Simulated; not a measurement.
# Geometry relaxation of AcCl (part 2 of 2)

The same run, continued: AcCl (R-3m, 4 atoms in the cell); DFT PBE, scalar-relativistic, plane waves, PAW, no spin polarisation; cutoff 600 eV, 10×10×10 k-mesh, Gaussian smearing of 0.05 eV. The structure was built on a prototype by a generator; it need not be a known phase. It belongs to a series of runs on one base structure; here: volume × 1.020.

Geometry of the input (Å; fractional positions):
```
2.1140  1.2205  11.0018
-2.1140  1.2205  11.0018
0.0000  -2.4411  11.0018
Ac 0.2167  0.2167  0.2167
Ac 0.7833  0.7833  0.7833
Cl 0.3929  0.3929  0.3929
Cl 0.6071  0.6071  0.6071
```

### The program's output, continued
```
SCF iter   1: F=—  HF=-34233.893257 eV  |F-HF|=—  |Δ(HF+E_count)|=         —  Δρ=1.63e-6  dr2=3.63e-9  ethr=8.73e-7  ⟨swp⟩=4.2  Hψ=33153  notcnv=0
eigensolver tolerance schedule: the retry pair's looser diagonalisation over-reported the residual by 134545.27 of it (diagonalisation noise at an unbounded share of the residual, at the tolerance the schedule requests for it); recorded, not acted on — ethr = c·dr2/N_el stays at c = 1.0e-1
preconditioner: auto → LDOS  [insulator: Δε(μ)=0.072 eV  Ē_g=11.579 eV  σ=0.050 eV  W_gap=0.69  n_scr=36 (ndim 8)  ℏωp=16.1 eV  f_vac=0.184  D(μ)=2.18/eV (n_scr^D=4)  ε∞_Penn≈2.9  β→1.0]
SCF iter   2: F=—  HF=-34233.893180 eV  |F-HF|=—  |Δ(HF+E_count)|=   7.69e-5  Δρ=2.40e-6  dr2=1.12e-8  ethr=6.49e-12  ⟨swp⟩=5.1  Hψ=14631  notcnv=0
SCF iter   3: F=—  HF=-34233.893180 eV  |F-HF|=—  |Δ(HF+E_count)|=   3.18e-9  Δρ=9.55e-7  dr2=1.11e-9  ethr=6.49e-12  ⟨swp⟩=2.6  Hψ=7477  notcnv=0
SCF iter   4: F=—  HF=-34233.893180 eV  |F-HF|=—  |Δ(HF+E_count)|=  2.18e-10  Δρ=5.46e-7  dr2=4.55e-10  ethr=1.98e-12  ⟨swp⟩=1.0  Hψ=3962  notcnv=0
SCF iter   5: F=-34233.893180 eV  HF=-34233.893180 eV  |F-HF|=3.64e-11  |Δ(HF+E_count)|=  1.09e-10  Δρ=2.07e-7  dr2=5.74e-11  ethr=1.00e-12  ⟨swp⟩=6.7  Hψ=17504  notcnv=0
SCF 5 converged in 5 iterations: F = -34233.893180 eV  dr2 = 5.74e-11
relax step   5: F+E_penalty+E_count = -34233.89317964 eV  Δ(F+E_penalty+E_count) = -6.330e-10 eV  max|allowed force component| = 9.204e-3 eV/Å  Δτ_max = 0.0000 Å  P = -0.129 GPa  Ω = 170.322 Å³  fix = [volume]  reactions: volume -0.129 GPa  stress off target by 1.86e-2 GPa on what of the cell is left free  SCF on the basis re-selected at this cell (its energy is not comparable with the rows above)  (5 SCF iters)
```

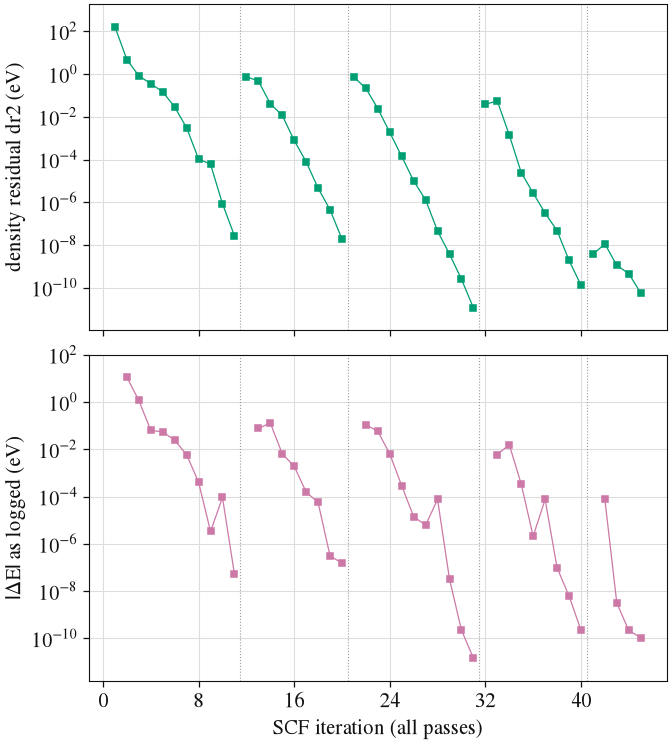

Fig. 1: Convergence of the self-consistent field: density residual dr2 and size of the energy change against the SCF iteration. The dotted lines part the SCF passes of the relaxation: geometry steps, rejected trials and re-solves on a re-selected basis. The 5 passes take 5 to 11 iterations each, 45 in all.

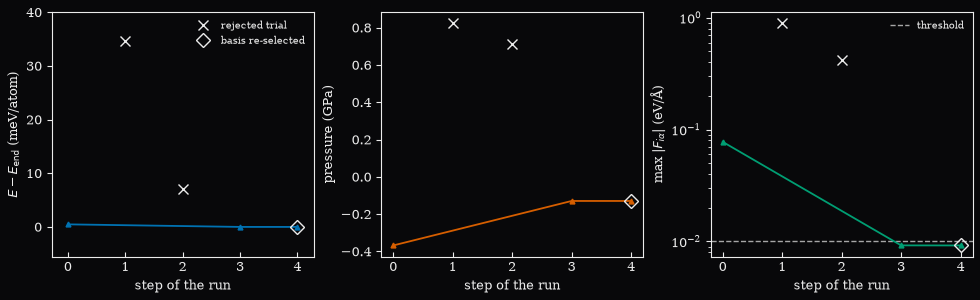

Fig. 2: Progress of the relaxation, step by step (the first geometry is step 0 here and step 1 in the log).

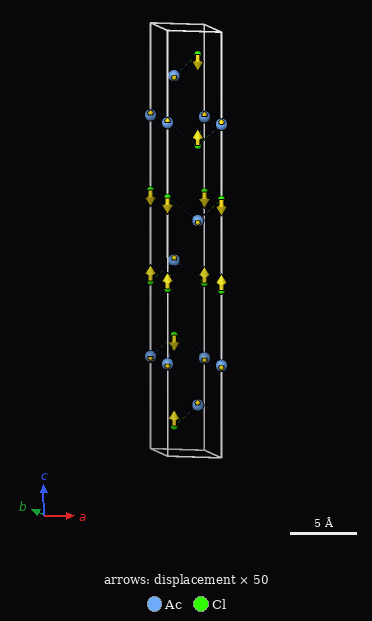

Fig. 3: The starting structure with the displacements as yellow arrows, magnified 50 times (ball-and-stick view of the cell 3 times as large as that of the calculation, set on its symmetry axes, seen slightly off an axis). The largest moves, 0.027 Å, are those of Cl3 and Cl4. Largest moves by element: Cl 0.027 Å, Ac 0.009 Å. The cell stays as it was. Among the contacts that change: Ac1–Cl4 3.083 → 3.072 Å. The space group stays R-3m (No. 166). Over 3 geometry steps the energy falls by 0.5 meV per atom. Largest force component: 0.078 eV/Å at the start, 0.0092 eV/Å at the end. The pressure goes from −0.37 to −0.13 GPa. The line search rejected the trial steps at points 1, 2 (counted from 0) and went back. A last SCF at the same geometry on a re-selected plane-wave basis shifts the energy by next to nothing (0.0 meV per atom). (Atoms are counted from 1 in the order of the input.)

```
basis re-selected at this cell: Δ(F+E_penalty+E_count) = -6.330e-10 eV, ΔP = +0.000 GPa vs the last step (what re-selecting the basis moved, of the pressure what is left beyond the Pulay correction that the steps carried, after the strain that the cell walked since its last selection, with what the two solves' SCF thresholds leave and, on support functions, any second-order correction that the steps lacked; it is no measure of the basis error at this ecutwfc). This SCF's stress stands 1.86e-2 GPa from its target on what of the cell is left free (relax.cell.stress_tol is 1.00e-1 GPa) and its largest allowed force component is 9.20e-3 eV/Å (relax.f_tol is 1.00e-2 eV/Å): within both
SCF converged after 5 iterations
Free energy (F): -34233.893180 eV
Harris-Foulkes:  -34233.893180 eV  (|F-HF|=3.64e-11)
Internal energy: -34233.890456 eV  (E = F + TS)
E sigma→0 (E₀):  -34233.891818 eV
Entropy (-TS):   -0.002724 eV (-0.681 meV/atom)
Fermi energy:    7.406879 eV
--- Per-component energies (eV) ---
  E_band       = -1543.198675
  E_kinetic    = 1111.204772
  E_local      = -9989.850316  (includes V_loc(G=0)·N_el)
  E_nonlocal   = 1317.926729
  E_hartree    = 3785.596738
  E_xc         = -1448.370512
  E_vxc        = -686.527236  (∫ρ·V_xc dr)
  E_paw        = -24620.072496  (= ΣΔE_a)
  E_vpaw       = -867.147116  (= ΣTr[D̂ρ^β])
  E_aug_tail   = 0.001356  (compensation charges beyond the density's cutoff)
  E_ewald      = -4390.326726
  E_smearing   = -0.002724  (= −TS)
  E_closure    = 0.000000  (closes the sum)
  Σ components = -34233.893180   (vs F -34233.893180, Δ=0.00e0)
--- Forces (eV/Å), atoms counted from 1 ---
  atom   1  Ac    -0.00000000    -0.00000000    -0.00920379
  atom   2  Ac     0.00000000     0.00000000     0.00920379
  atom   3  Cl     0.00000000     0.00000000     0.00159636
  atom   4  Cl    -0.00000000    -0.00000000    -0.00159636
  max |Σ_I F_I| component: 9.25e-18 eV/Å
--- Stress (GPa, compression-positive) ---
       -0.138430      -0.000000       0.000000
       -0.000000      -0.138430       0.000000
        0.000000       0.000000      -0.110580
  P = ⅓ Tr σ = -0.1291 GPa (-1.291 kbar)
--- Band table (eV; the first three rows and the last of 116) ---
  k-point 0: bands = ["-67.7472", "-67.7472", "-67.7471", "-67.7471", "-67.7458", "-67.7458", "-67.7457", "-67.7457", "-67.7396", "-67.7396", "-28.5152", "-28.4840", "-9.5281", "-9.4044", "-7.9494", "-7.9494", "-7.8770", "-7.8770", "-7.8396", "-7.4480", "2.1564", "2.4999", "2.9252", "2.9252", "2.9551", "2.9551", "5.4027", "6.6250", "8.8832", "8.8832", "8.9297", "9.3545", "9.3545", "9.9217"]
  k-point 1: bands = ["-67.7472", "-67.7471", "-67.7471", "-67.7471", "-67.7458", "-67.7458", "-67.7457", "-67.7457", "-67.7396", "-67.7396", "-28.5117", "-28.4819", "-9.5058", "-9.4048", "-8.0947", "-7.9829", "-7.9676", "-7.8888", "-7.6883", "-7.4679", "2.2413", "2.5506", "2.8371", "2.8624", "2.9210", "2.9527", "5.5736", "6.7268", "8.4464", "8.9569", "8.9733", "9.2710", "9.4594", "9.6023"]
  k-point 2: bands = ["-67.7471", "-67.7471", "-67.7471", "-67.7471", "-67.7458", "-67.7458", "-67.7457", "-67.7457", "-67.7396", "-67.7396", "-28.5023", "-28.4764", "-9.4573", "-9.4101", "-8.3249", "-8.0505", "-8.0137", "-7.9206", "-7.6328", "-7.5195", "2.4287", "2.5623", "2.6923", "2.7263", "2.9094", "2.9417", "5.9514", "6.9478", "7.8578", "8.8298", "9.1563", "9.3322", "9.4910", "9.7748"]
  k-point 115: bands = ["-67.7472", "-67.7472", "-67.7471", "-67.7471", "-67.7458", "-67.7458", "-67.7457", "-67.7457", "-67.7396", "-67.7396", "-28.5152", "-28.4840", "-9.5172", "-9.4173", "-7.9494", "-7.9494", "-7.8770", "-7.8770", "-7.8315", "-7.4543", "2.2958", "2.3357", "2.9387", "2.9387", "2.9415", "2.9415", "5.5237", "6.5212", "8.8763", "8.8763", "8.9110", "9.3642", "9.3642", "9.7021"]
--- Relaxed structure (4 steps of the walk, 2 accepted, 1 SCFs on fresh bases) ---
  F+E_penalty+E_count = -34233.89317964 eV   max|allowed force component| = 9.204e-3 eV/Å   (the final SCF, on the basis selected at the relaxed cell)
  cell:  # Å, volume = 170.3220 Å³
    - [2.1138170913173573, 1.2204128667063772, 11.00386590107224]
    - [-2.1138170913173573, 1.2204128667063772, 11.00386590107224]
    - [8.311990993170215e-35, -2.440825733362745, 11.003865901077788]
  atoms:
    - { symbol: Ac, position: [0.21642949067965972, 0.21642949067965972, 0.2164294906796597] }
    - { symbol: Ac, position: [0.7835705093203402, 0.7835705093203402, 0.7835705093203403] }
    - { symbol: Cl, position: [0.39373131121555616, 0.39373131121555616, 0.39373131121555616] }
    - { symbol: Cl, position: [0.606268688784444, 0.606268688784444, 0.6062686887844437] }
```

### Trajectory as extended XYZ (Å, eV, eV/Å), 5 frames, from step=1 to step=5
```
4
Lattice="2.1140 1.2205 11.0018 -2.1140 1.2205 11.0018 0.0000 -2.4411 11.0018" Properties=species:S:1:pos:R:3:forces:R:3 step=1 energy=-34233.89127 pressure_GPa=-0.37
Ac    0.0000    0.0000    7.1527    0.0000   0.0000   0.0341
Ac    0.0000    0.0000   25.8527    0.0000   0.0000  -0.0341
Cl    0.0000    0.0000   12.9682    0.0000   0.0000   0.0777
Cl    0.0000    0.0000   20.0373    0.0000   0.0000  -0.0777
4
Lattice="2.1161 1.2217 10.9800 -2.1161 1.2217 10.9800 0.0000 -2.4435 10.9800" Properties=species:S:1:pos:R:3:forces:R:3 step=2 energy=-34233.75496 pressure_GPa=0.83 accepted=F
Ac    0.0000    0.0000    6.9600    0.0000   0.0000   0.8988
Ac    0.0000    0.0000   25.9798    0.0000   0.0000  -0.8988
Cl    0.0000    0.0000   13.1369    0.0000   0.0000   0.0375
Cl    0.0000    0.0000   19.8029    0.0000   0.0000  -0.0375
4
Lattice="2.1131 1.2200 11.0115 -2.1131 1.2200 11.0115 0.0000 -2.4400 11.0115" Properties=species:S:1:pos:R:3:forces:R:3 step=3 energy=-34233.86467 pressure_GPa=0.72 accepted=F
Ac    0.0000    0.0000    7.1608    0.0000   0.0000  -0.4227
Ac    0.0000    0.0000   25.8737    0.0000   0.0000   0.4227
Cl    0.0000    0.0000   13.0749    0.0000   0.0000  -0.3534
Cl    0.0000    0.0000   19.9597    0.0000   0.0000   0.3534
4
Lattice="2.1138 1.2204 11.0039 -2.1138 1.2204 11.0039 0.0000 -2.4408 11.0039" Properties=species:S:1:pos:R:3:forces:R:3 step=4 energy=-34233.89318 pressure_GPa=-0.13
Ac    0.0000    0.0000    7.1447    0.0000   0.0000  -0.0092
Ac    0.0000    0.0000   25.8669    0.0000   0.0000   0.0092
Cl    0.0000    0.0000   12.9977    0.0000   0.0000   0.0016
Cl    0.0000    0.0000   20.0139    0.0000   0.0000  -0.0016
4
Lattice="2.1138 1.2204 11.0039 -2.1138 1.2204 11.0039 0.0000 -2.4408 11.0039" Properties=species:S:1:pos:R:3:forces:R:3 step=5 energy=-34233.89318 pressure_GPa=-0.13
Ac    0.0000    0.0000    7.1447    0.0000   0.0000  -0.0092
Ac    0.0000    0.0000   25.8669    0.0000   0.0000   0.0092
Cl    0.0000    0.0000   12.9977    0.0000   0.0000   0.0016
Cl    0.0000    0.0000   20.0139    0.0000   0.0000  -0.0016
```

### Results in brief

```tsv
quantity	value
outcome	converged
space group (tolerance 0.01 Å)	R-3m (166)
electrons treated	56
free energy	−34233.8932 eV
Fermi energy	7.407 eV
gap on the k-point mesh	none (metallic)
pressure	−0.13 GPa
final volume	170.32 Å³
largest force (length of the vector) at the end	0.009 eV/Å
final cell	a = 11.271 Å, b = 11.271 Å, c = 11.271 Å, α = 21.62°, β = 21.62°, γ = 21.62°
wall time	98 s (CPU time 3.2 min)
peak memory	1.4 GiB
```

### Remarks

Spin–orbit coupling is left out, which matters for Ac.
